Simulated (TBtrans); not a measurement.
# What passes: H₂ in line between two B chains

The transmission of H₂ in line between two B chains, at zero bias (PBE in SIESTA and TBtrans, SZP basis). The grey steps count the channels that the perfect lead has open at each energy, the most that could pass. The atoms stand where they were built, without relaxation. Both spins are treated alike.

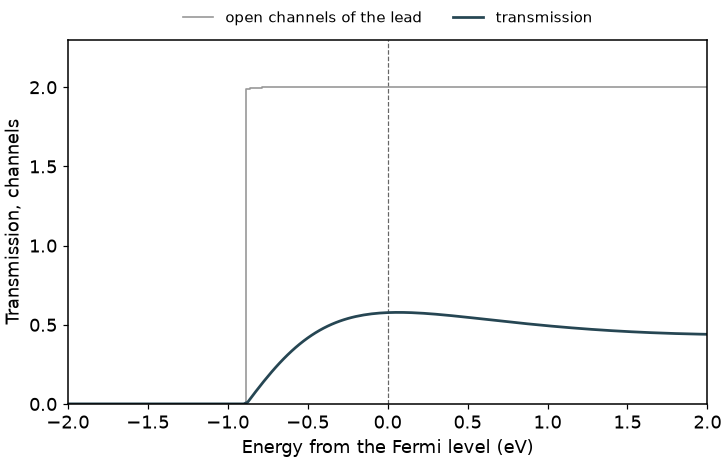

At the Fermi level the lead offers two channels for each spin, of which 0.576 gets through. That makes a conductance of 0.576 G₀ (G₀ = 2e²/h). The leads are straight, evenly spaced chains, which a free chain of such atoms needn't be.

Unless a measurement is named, the values are calculated.

Measured cost: 1.5 s on 2 MPI ranks of Arm Neoverse V1, shared host (TBtrans, transmission, PBE, B7H, 16 atoms, k-mesh 1×1×2, basis SZP, transverse mesh 1×1). The earlier runs whose files it reads are not counted.
